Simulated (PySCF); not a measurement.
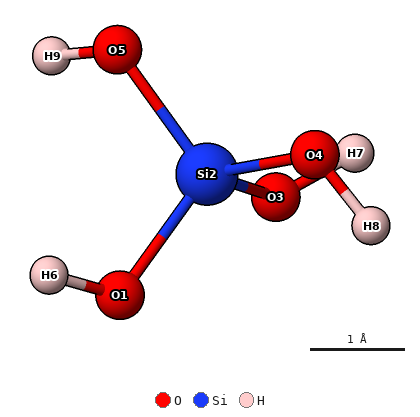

*The structure as given in the input (ball-and-stick view, seen at a tilt; atoms are numbered from 1 in the order of the input).*

Bond lengths as drawn: H–O 0.97 Å and O–Si 1.64 Å.

SiH$_{4}$O$_{4}$: geometry relaxation (part 1 of 2)

The run: geometry relaxation of SiH$_{4}$O$_{4}$. Method and program: PBE0-D3(BJ)/def2-SVP geometry optimisation from a GFN2-xTB Hessian, gas phase (PySCF 2.14.0).

### The input
```
{"job": {"kind": "geom", "xc": "PBE0", "basis": "def2-SVP", "d3": "d3bj", "grid": 1, "maxiter": 40}, "charge": 0, "multiplicity": 1}
O      0.891059    -1.212136     0.646026
Si     0.000010    -0.000003    -0.000004
O     -1.522631    -0.018167     0.601502
O     -0.069365    -0.200769    -1.623415
O      0.700970     1.431064     0.375877
H      1.841152    -1.029578     0.689102
H     -2.191985     0.346166     0.003933
H     -0.475946    -1.033260    -1.905395
H      0.769119     1.604454     1.326219
```

The first line tells a small driver script what to run in PySCF; the rest is the geometry in Å.

Hardware: 1 CPU thread, shared host.

Run as:
```bash
OMP_NUM_THREADS=1 python <driver script> task.json out
```

### The program's output
```
step      E/eV     max force
  0    -16115.06527   0.7552
  1    -16115.19851   0.3345
  2    -16115.21110   0.2046
  3    -16115.21533   0.2785
  4    -16115.21885   0.0862
  5    -16115.21890   0.3996
  6    -16115.22111   0.1050
  7    -16115.22144   0.0772
  8    -16115.22118   0.1736
  9    -16115.22161   0.0570
 10    -16115.22151   0.0901
 11    -16115.22173   0.0415
 12    -16115.22182   0.0374
 13    -16115.22242   0.1613
 14    -16115.22300   0.1882
 15    -16115.22368   0.1908
 16    -16115.22440   0.2012
 17    -16115.22449   0.1844
 18    -16115.22467   0.2915
 19    -16115.22565   0.0702
 20    -16115.22614   0.0877
 21    -16115.21704   0.7218
 22    -16115.22644   0.0742
 23    -16115.22717   0.0505
 24    -16115.20075   1.1045
 25    -16115.22729   0.0540
 26    -16115.22777   0.0537
 27    -16115.22765   0.4017
 28    -16115.22852   0.1345
 29    -16115.22867   0.1852
 30    -16115.22986   0.1871
 31    -16115.23060   0.2836
 32    -16115.23226   0.3117
 33    -16115.22848   0.7106
 34    -16115.23709   0.1567
 35    -16115.24470   0.2284
 36    -16115.24843   0.5819
 37    -16115.24067   0.5400
 38    -16115.25460   0.4478
 39    -16115.26142   0.3804
 40    -16115.27092   0.3322
 41    -16115.28033   0.5418
 42    -16115.29009   0.4287
 43    -16115.30176   0.5181
 44    -16115.29197   1.0967
 45    -16115.30955   0.2101
 46    -16115.31373   0.2623
 47    -16115.31667   0.1387
 48    -16115.31523   0.4693
 49    -16115.31827   0.1008
 50    -16115.31884   0.1545
 51    -16115.31917   0.0887
 52    -16115.31926   0.0630
 53    -16115.31940   0.0240
```

### Trajectory as extended XYZ (Å, eV, eV/Å), 54 frames, from step=0 to step=53
```
9
Properties=species:S:1:pos:R:3:forces:R:3 step=0 energy=-16115.06527
O     0.8911   -1.2121    0.6460    0.3400  -0.4130   0.5330
Si    0.0000    0.0000    0.0000   -0.0090  -0.0150   0.0140
O    -1.5226   -0.0182    0.6015   -0.6680  -0.2690   0.1450
O    -0.0694   -0.2008   -1.6234   -0.1420   0.1090  -0.6660
O     0.7010    1.4311    0.3759    0.4500   0.5300   0.0360
H     1.8412   -1.0296    0.6891   -0.4190  -0.0830  -0.0290
H    -2.1920    0.3462    0.0039    0.2980  -0.1530   0.2660
H    -0.4759   -1.0333   -1.9054    0.2480   0.3340   0.1230
H     0.7691    1.6045    1.3262   -0.0970  -0.0400  -0.4220
9
Properties=species:S:1:pos:R:3:forces:R:3 step=1 energy=-16115.19851
O     0.8143   -1.2341    0.7610    0.2940   0.1210  -0.0850
Si   -0.0058   -0.0124    0.0129    0.0090   0.0260  -0.0240
O    -1.5246   -0.1522    0.6429   -0.1630   0.1850  -0.2260
O    -0.0358   -0.0996   -1.6351   -0.0330  -0.1290   0.0660
O     0.7231    1.4459    0.2722   -0.0520  -0.0670   0.1210
H     1.7711   -1.1072    0.7112   -0.1870  -0.1390   0.0350
H    -2.1807    0.3051    0.1001    0.0750  -0.1020   0.2110
H    -0.4011   -0.9293   -1.9567    0.0380   0.0010  -0.0970
H     0.7817    1.6715    1.2053    0.0190   0.1040  -0.0010
9
Properties=species:S:1:pos:R:3:forces:R:3 step=2 energy=-16115.21110
O     0.8161   -1.2447    0.7304   -0.1110   0.0250   0.0080
Si   -0.0053   -0.0084    0.0096    0.0050   0.0020  -0.0050
O    -1.5195   -0.1237    0.6552    0.0950  -0.0590   0.0280
O    -0.0426   -0.1047   -1.6370   -0.0800  -0.1810  -0.0520
O     0.7279    1.4447    0.2805    0.0040   0.0210   0.1900
H     1.7703   -1.1421    0.7141    0.0940  -0.0240  -0.0180
H    -2.1996    0.3057    0.1319   -0.0820   0.0660  -0.0220
H    -0.3621   -0.9489   -1.9786    0.1010   0.1690   0.0530
H     0.7571    1.7100    1.2076   -0.0270  -0.0190  -0.1830
9
Properties=species:S:1:pos:R:3:forces:R:3 step=3 energy=-16115.21533
O     0.8095   -1.2490    0.7274    0.2370   0.0090   0.0160
Si   -0.0051   -0.0080    0.0084   -0.0040  -0.0180   0.0160
O    -1.5153   -0.1240    0.6623   -0.1930   0.1060  -0.1350
O    -0.0307   -0.1137   -1.6375   -0.0460  -0.0740  -0.0480
O     0.7165    1.4498    0.2831    0.0200   0.0370   0.1120
H     1.7724   -1.1865    0.6814   -0.2630  -0.0090  -0.0130
H    -2.2076    0.3422    0.1756    0.2150  -0.1120   0.1370
H    -0.3147   -0.9652   -1.9886    0.0690   0.1210   0.0750
H     0.7174    1.7422    1.2018   -0.0340  -0.0590  -0.1600
9
Properties=species:S:1:pos:R:3:forces:R:3 step=4 energy=-16115.21885
O     0.8062   -1.2549    0.7230    0.0650   0.0030   0.0190
Si   -0.0058   -0.0092    0.0097    0.0000   0.0020   0.0010
O    -1.5134   -0.1194    0.6696   -0.0460   0.0060  -0.0360
O    -0.0303   -0.1112   -1.6363   -0.0270  -0.0080  -0.0110
O     0.7168    1.4483    0.2808    0.0220  -0.0020   0.0220
H     1.7657   -1.1997    0.6678   -0.0850  -0.0010  -0.0140
H    -2.2034    0.3517    0.1920    0.0630  -0.0160   0.0310
H    -0.2888   -0.9691   -1.9861    0.0320   0.0260   0.0230
H     0.6954    1.7513    1.1933   -0.0240  -0.0120  -0.0350
9
Properties=species:S:1:pos:R:3:forces:R:3 step=5 energy=-16115.21890
O     0.7995   -1.2683    0.7118   -0.0610  -0.0080  -0.0010
Si   -0.0067   -0.0119    0.0113   -0.0030   0.0030  -0.0010
O    -1.5086   -0.1124    0.6849   -0.0070   0.0080   0.0030
O    -0.0378   -0.1068   -1.6348   -0.0840  -0.3590  -0.1540
O     0.7237    1.4418    0.2799   -0.0230   0.1460   0.3710
H     1.7553   -1.2300    0.6296    0.0570   0.0040  -0.0050
H    -2.1918    0.3881    0.2301    0.0120  -0.0030  -0.0040
H    -0.2250   -0.9911   -1.9823    0.0790   0.3390   0.1330
H     0.6338    1.7784    1.1833    0.0290  -0.1280  -0.3420
9
Properties=species:S:1:pos:R:3:forces:R:3 step=6 energy=-16115.22111
O     0.8008   -1.2617    0.7206    0.0420   0.0010  -0.0160
Si   -0.0062   -0.0109    0.0108   -0.0070  -0.0130   0.0080
O    -1.5107   -0.1199    0.6776   -0.0460   0.0470  -0.0290
O    -0.0305   -0.1142   -1.6352    0.0210   0.0930   0.0440
O     0.7152    1.4470    0.2832    0.0050  -0.0320  -0.0740
H     1.7570   -1.2279    0.6222   -0.0290  -0.0080   0.0090
H    -2.1880    0.3937    0.2267    0.0350  -0.0310   0.0260
H    -0.2350   -0.9874   -1.9762   -0.0120  -0.0900  -0.0430
H     0.6397    1.7692    1.1840   -0.0090   0.0340   0.0760
9
Properties=species:S:1:pos:R:3:forces:R:3 step=7 energy=-16115.22144
O     0.8002   -1.2647    0.7152    0.0280  -0.0030  -0.0040
Si   -0.0071   -0.0104    0.0119    0.0020   0.0010  -0.0020
O    -1.5104   -0.1120    0.6822    0.0540  -0.0410   0.0370
O    -0.0339   -0.1131   -1.6341   -0.0170  -0.0350  -0.0150
O     0.7170    1.4462    0.2840    0.0080  -0.0120  -0.0110
H     1.7567   -1.2329    0.6191   -0.0340   0.0000   0.0060
H    -2.1896    0.3921    0.2289   -0.0520   0.0400  -0.0390
H    -0.2249   -0.9916   -1.9768    0.0170   0.0410   0.0140
H     0.6343    1.7741    1.1835   -0.0060   0.0090   0.0140
9
Properties=species:S:1:pos:R:3:forces:R:3 step=8 energy=-16115.22118
O     0.8019   -1.2706    0.7074   -0.1720  -0.0110   0.0210
Si   -0.0059   -0.0133    0.0107    0.0010   0.0110  -0.0060
O    -1.5077   -0.1112    0.6854   -0.0290   0.0180  -0.0150
O    -0.0354   -0.1135   -1.6354   -0.0170  -0.0170  -0.0080
O     0.7195    1.4426    0.2838   -0.0040   0.0540   0.1480
H     1.7557   -1.2362    0.6219    0.1580   0.0100  -0.0150
H    -2.1874    0.4022    0.2382    0.0390  -0.0290   0.0130
H    -0.2171   -0.9932   -1.9790    0.0120   0.0200   0.0050
H     0.6188    1.7808    1.1810    0.0120  -0.0560  -0.1430
9
Properties=species:S:1:pos:R:3:forces:R:3 step=9 energy=-16115.22161
O     0.7997   -1.2675    0.7118   -0.0280  -0.0070   0.0000
Si   -0.0070   -0.0114    0.0114   -0.0010   0.0010   0.0000
O    -1.5091   -0.1121    0.6847   -0.0010   0.0040   0.0030
O    -0.0358   -0.1128   -1.6346   -0.0160  -0.0490  -0.0210
O     0.7178    1.4447    0.2841    0.0050  -0.0010   0.0100
H     1.7553   -1.2367    0.6169    0.0250   0.0030   0.0000
H    -2.1881    0.3994    0.2362    0.0020  -0.0030  -0.0050
H    -0.2150   -0.9940   -1.9775    0.0160   0.0520   0.0170
H     0.6246    1.7781    1.1809   -0.0020   0.0000  -0.0050
9
Properties=species:S:1:pos:R:3:forces:R:3 step=10 energy=-16115.22151
O     0.7992   -1.2680    0.7130    0.0480  -0.0030  -0.0110
Si   -0.0060   -0.0111    0.0121    0.0010  -0.0040   0.0010
O    -1.5083   -0.1097    0.6852    0.0610  -0.0420   0.0440
O    -0.0356   -0.1133   -1.6339    0.0060   0.0570   0.0240
O     0.7208    1.4440    0.2846   -0.0040   0.0280   0.0770
H     1.7560   -1.2389    0.6149   -0.0520   0.0010   0.0100
H    -2.1873    0.3954    0.2331   -0.0630   0.0450  -0.0460
H    -0.2180   -0.9918   -1.9760   -0.0040  -0.0540  -0.0250
H     0.6215    1.7811    1.1809    0.0070  -0.0270  -0.0740
9
Properties=species:S:1:pos:R:3:forces:R:3 step=11 energy=-16115.22173
O     0.7994   -1.2688    0.7102   -0.0260  -0.0060  -0.0010
Si   -0.0068   -0.0113    0.0116    0.0000   0.0000   0.0000
O    -1.5084   -0.1096    0.6863    0.0290  -0.0180   0.0230
O    -0.0381   -0.1125   -1.6343   -0.0080  -0.0090  -0.0040
O     0.7205    1.4435    0.2847    0.0040   0.0020   0.0180
H     1.7552   -1.2370    0.6174    0.0210   0.0040   0.0010
H    -2.1880    0.3972    0.2350   -0.0280   0.0190  -0.0240
H    -0.2138   -0.9935   -1.9772    0.0080   0.0120   0.0020
H     0.6224    1.7797    1.1802   -0.0010  -0.0040  -0.0140
9
Properties=species:S:1:pos:R:3:forces:R:3 step=12 energy=-16115.22182
O     0.7989   -1.2704    0.7079   -0.0300  -0.0080  -0.0010
Si   -0.0071   -0.0115    0.0117    0.0010   0.0020  -0.0020
O    -1.5080   -0.1080    0.6883    0.0150  -0.0080   0.0150
O    -0.0407   -0.1117   -1.6343   -0.0110  -0.0310  -0.0130
O     0.7220    1.4423    0.2851    0.0040   0.0000   0.0130
H     1.7548   -1.2375    0.6175    0.0240   0.0050   0.0010
H    -2.1883    0.3979    0.2363   -0.0130   0.0080  -0.0160
H    -0.2091   -0.9945   -1.9776    0.0110   0.0340   0.0110
H     0.6197    1.7811    1.1790   -0.0010  -0.0020  -0.0090
9
Properties=species:S:1:pos:R:3:forces:R:3 step=13 energy=-16115.22242
O     0.7959   -1.2819    0.6896   -0.0640  -0.0090  -0.0010
Si   -0.0083   -0.0120    0.0116    0.0010   0.0060  -0.0030
O    -1.5036   -0.0937    0.7025   -0.0350   0.0320  -0.0200
O    -0.0628   -0.1057   -1.6343   -0.0240  -0.1490  -0.0570
O     0.7379    1.4326    0.2885    0.0040  -0.0110  -0.0020
H     1.7529   -1.2335    0.6283    0.0590   0.0090  -0.0010
H    -2.1912    0.3912    0.2357    0.0400  -0.0320   0.0180
H    -0.1872   -0.9972   -1.9802    0.0210   0.1480   0.0570
H     0.6088    1.7879    1.1721   -0.0030   0.0050   0.0080
9
Properties=species:S:1:pos:R:3:forces:R:3 step=14 energy=-16115.22300
O     0.7948   -1.2923    0.6732    0.0010  -0.0050  -0.0030
Si   -0.0088   -0.0132    0.0118    0.0060   0.0200  -0.0150
O    -1.4997   -0.0804    0.7140   -0.1210   0.0870  -0.0830
O    -0.0833   -0.1001   -1.6338   -0.0250  -0.1770  -0.0590
O     0.7549    1.4221    0.2917    0.0010  -0.0200   0.0030
H     1.7533   -1.2231    0.6474   -0.0060   0.0040   0.0010
H    -2.1949    0.3776    0.2269    0.1280  -0.0870   0.0820
H    -0.1798   -0.9940   -1.9838    0.0190   0.1700   0.0680
H     0.6059    1.7913    1.1665   -0.0030   0.0070   0.0070
9
Properties=species:S:1:pos:R:3:forces:R:3 step=15 energy=-16115.22368
O     0.7951   -1.2980    0.6637    0.0570   0.0020  -0.0020
Si   -0.0076   -0.0138    0.0112    0.0030   0.0100  -0.0100
O    -1.4965   -0.0726    0.7187   -0.1340   0.0940  -0.0980
O    -0.0943   -0.0984   -1.6337   -0.0100  -0.0230  -0.0010
O     0.7666    1.4150    0.2948    0.0000  -0.0150   0.0060
H     1.7538   -1.2136    0.6626   -0.0550  -0.0060   0.0000
H    -2.1947    0.3658    0.2175    0.1350  -0.0890   0.0970
H    -0.1851   -0.9889   -1.9852    0.0070   0.0210   0.0100
H     0.6051    1.7922    1.1642   -0.0030   0.0060  -0.0020
9
Properties=species:S:1:pos:R:3:forces:R:3 step=16 energy=-16115.22440
O     0.7929   -1.3090    0.6465    0.0720   0.0220  -0.0130
Si   -0.0064   -0.0135    0.0106   -0.0090  -0.0200   0.0160
O    -1.4907   -0.0566    0.7299   -0.0310   0.0460  -0.0460
O    -0.1123   -0.0963   -1.6332   -0.0060  -0.0330  -0.0040
O     0.7838    1.4049    0.3011   -0.0410   0.0750   0.1820
H     1.7505   -1.2126    0.6682   -0.0650  -0.0130   0.0030
H    -2.1911    0.3589    0.2168    0.0320  -0.0320   0.0370
H    -0.1696   -0.9902   -1.9840    0.0050   0.0310   0.0070
H     0.5851    1.8022    1.1580    0.0440  -0.0760  -0.1810
9
Properties=species:S:1:pos:R:3:forces:R:3 step=17 energy=-16115.22449
O     0.7933   -1.3077    0.6461   -0.0540   0.0020  -0.0070
Si   -0.0075   -0.0129    0.0113   -0.0050  -0.0160   0.0160
O    -1.4921   -0.0531    0.7285    0.1360  -0.0690   0.0930
O    -0.1129   -0.0974   -1.6319   -0.0010   0.0940   0.0310
O     0.7825    1.4047    0.3031    0.0190  -0.0080  -0.0280
H     1.7486   -1.2117    0.6667    0.0560  -0.0010   0.0080
H    -2.1916    0.3533    0.2154   -0.1420   0.0720  -0.0930
H    -0.1685   -0.9889   -1.9823   -0.0010  -0.0890  -0.0410
H     0.5907    1.8015    1.1569   -0.0080   0.0150   0.0200
9
Properties=species:S:1:pos:R:3:forces:R:3 step=18 energy=-16115.22467
O     0.7904   -1.3241    0.6151    0.2840   0.0650   0.0090
Si   -0.0096   -0.0127    0.0116    0.0050   0.0050   0.0020
O    -1.4859   -0.0242    0.7483   -0.0850   0.0570  -0.0850
O    -0.1507   -0.0879   -1.6305   -0.0070  -0.1700  -0.0380
O     0.8113    1.3867    0.3110    0.0140  -0.0580  -0.0570
H     1.7451   -1.1956    0.6983   -0.2800  -0.0520  -0.0220
H    -2.2011    0.3215    0.2023    0.0860  -0.0460   0.0820
H    -0.1485   -0.9840   -1.9873    0.0040   0.1590   0.0530
H     0.5913    1.8081    1.1452   -0.0220   0.0400   0.0550
9
Properties=species:S:1:pos:R:3:forces:R:3 step=19 energy=-16115.22565
O     0.7912   -1.3168    0.6310   -0.0080   0.0040  -0.0050
Si   -0.0081   -0.0132    0.0126    0.0090   0.0030  -0.0020
O    -1.4877   -0.0364    0.7409    0.0190  -0.0070   0.0160
O    -0.1295   -0.0934   -1.6300   -0.0140  -0.0220  -0.0100
O     0.7982    1.3951    0.3068   -0.0090   0.0250   0.0650
H     1.7457   -1.2124    0.6768    0.0040  -0.0020   0.0050
H    -2.1989    0.3395    0.2153   -0.0160   0.0060  -0.0140
H    -0.1507   -0.9861   -1.9869    0.0020   0.0180   0.0070
H     0.5823    1.8115    1.1475    0.0130  -0.0260  -0.0630
9
Properties=species:S:1:pos:R:3:forces:R:3 step=20 energy=-16115.22614
O     0.7900   -1.3230    0.6188    0.0380   0.0130  -0.0070
Si   -0.0079   -0.0126    0.0125    0.0010  -0.0020   0.0030
O    -1.4840   -0.0238    0.7485   -0.0120   0.0140  -0.0120
O    -0.1443   -0.0909   -1.6293   -0.0110  -0.0450  -0.0130
O     0.8104    1.3880    0.3113   -0.0160   0.0310   0.0780
H     1.7430   -1.2096    0.6868   -0.0370  -0.0090   0.0030
H    -2.2008    0.3268    0.2115    0.0150  -0.0100   0.0130
H    -0.1420   -0.9836   -1.9881    0.0020   0.0400   0.0140
H     0.5779    1.8166    1.1418    0.0190  -0.0330  -0.0790
9
Properties=species:S:1:pos:R:3:forces:R:3 step=21 energy=-16115.21704
O     0.7860   -1.3511    0.5603    0.5600   0.1400   0.0660
Si   -0.0079   -0.0098    0.0132   -0.0100  -0.0050   0.0100
O    -1.4681    0.0381    0.7845   -0.5080   0.1830  -0.4790
O    -0.2142   -0.0801   -1.6239    0.0490  -0.4480  -0.1160
O     0.8659    1.3541    0.3331   -0.1380   0.1250   0.2880
H     1.7303   -1.1976    0.7355   -0.5440  -0.1060  -0.0940
H    -2.2105    0.2635    0.1928    0.5280  -0.1630   0.4480
H    -0.1001   -0.9697   -1.9944   -0.0480   0.4280   0.1620
H     0.5611    1.8403    1.1128    0.1110  -0.1540  -0.2850
9
Properties=species:S:1:pos:R:3:forces:R:3 step=22 energy=-16115.22644
O     0.7899   -1.3244    0.6125    0.0580   0.0040  -0.0070
Si   -0.0074   -0.0113    0.0118   -0.0160  -0.0070   0.0070
O    -1.4821   -0.0178    0.7510   -0.0120   0.0180  -0.0080
O    -0.1541   -0.0894   -1.6292   -0.0010   0.0110   0.0160
O     0.8162    1.3849    0.3144    0.0250  -0.0340  -0.0610
H     1.7414   -1.2075    0.6963   -0.0480  -0.0080  -0.0010
H    -2.2015    0.3163    0.2071    0.0110  -0.0070   0.0130
H    -0.1405   -0.9806   -1.9888    0.0040  -0.0120  -0.0090
H     0.5805    1.8176    1.1386   -0.0210   0.0350   0.0500
9
Properties=species:S:1:pos:R:3:forces:R:3 step=23 energy=-16115.22717
O     0.7893   -1.3323    0.5969    0.0480   0.0000  -0.0070
Si   -0.0077   -0.0115    0.0130   -0.0160  -0.0050   0.0020
O    -1.4783   -0.0022    0.7608    0.0100   0.0120   0.0020
O    -0.1721   -0.0879   -1.6266    0.0030  -0.0410  -0.0040
O     0.8288    1.3760    0.3208    0.0200  -0.0250  -0.0390
H     1.7376   -1.2105    0.7044   -0.0420  -0.0030  -0.0010
H    -2.2017    0.3056    0.2075   -0.0080  -0.0020   0.0020
H    -0.1230   -0.9771   -1.9908    0.0000   0.0380   0.0120
H     0.5693    1.8277    1.1278   -0.0150   0.0260   0.0320
9
Properties=species:S:1:pos:R:3:forces:R:3 step=24 energy=-16115.20075
O     0.7871   -1.3730    0.5182    0.4520   0.1440   0.0780
Si   -0.0088   -0.0133    0.0194    0.0130   0.0030  -0.0060
O    -1.4586    0.0788    0.8102   -0.3910   0.1170  -0.4820
O    -0.2602   -0.0814   -1.6130    0.2120  -0.9870  -0.3600
O     0.8957    1.3286    0.3534   -0.4640   0.5530   0.8360
H     1.7189   -1.2236    0.7475   -0.4820  -0.0690  -0.0940
H    -2.2058    0.2483    0.2083    0.4590  -0.1280   0.4170
H    -0.0387   -0.9563   -2.0030   -0.2420   0.9600   0.4130
H     0.5128    1.8798    1.0728    0.4420  -0.5920  -0.8040
9
Properties=species:S:1:pos:R:3:forces:R:3 step=25 energy=-16115.22729
O     0.7903   -1.3348    0.5939    0.0000  -0.0060  -0.0020
Si   -0.0081   -0.0129    0.0144    0.0160   0.0070  -0.0090
O    -1.4779    0.0023    0.7632    0.0000   0.0070   0.0020
O    -0.1727   -0.0887   -1.6247   -0.0150   0.0210   0.0050
O     0.8322    1.3728    0.3218   -0.0150   0.0170   0.0490
H     1.7373   -1.2118    0.7051   -0.0080   0.0040   0.0040
H    -2.2031    0.3041    0.2086    0.0030  -0.0060   0.0070
H    -0.1201   -0.9747   -1.9927    0.0050  -0.0240  -0.0080
H     0.5645    1.8314    1.1244    0.0130  -0.0190  -0.0480
9
Properties=species:S:1:pos:R:3:forces:R:3 step=26 energy=-16115.22777
O     0.7897   -1.3398    0.5836   -0.0160  -0.0040  -0.0040
Si   -0.0083   -0.0128    0.0146    0.0180   0.0040  -0.0030
O    -1.4750    0.0129    0.7692   -0.0060   0.0060  -0.0040
O    -0.1826   -0.0880   -1.6234   -0.0190  -0.0010  -0.0130
O     0.8396    1.3674    0.3253   -0.0100   0.0170   0.0500
H     1.7337   -1.2129    0.7124    0.0080   0.0060   0.0070
H    -2.2049    0.2949    0.2102    0.0090  -0.0080   0.0100
H    -0.1097   -0.9713   -1.9952    0.0040  -0.0010   0.0040
H     0.5598    1.8373    1.1172    0.0130  -0.0190  -0.0470
```

The PySCF run behind this (9 atoms in its input) took 2.3 min (wall time) on one thread of Arm Neoverse V1, with a peak memory of 0.36 GiB. The machine was shared with other jobs.
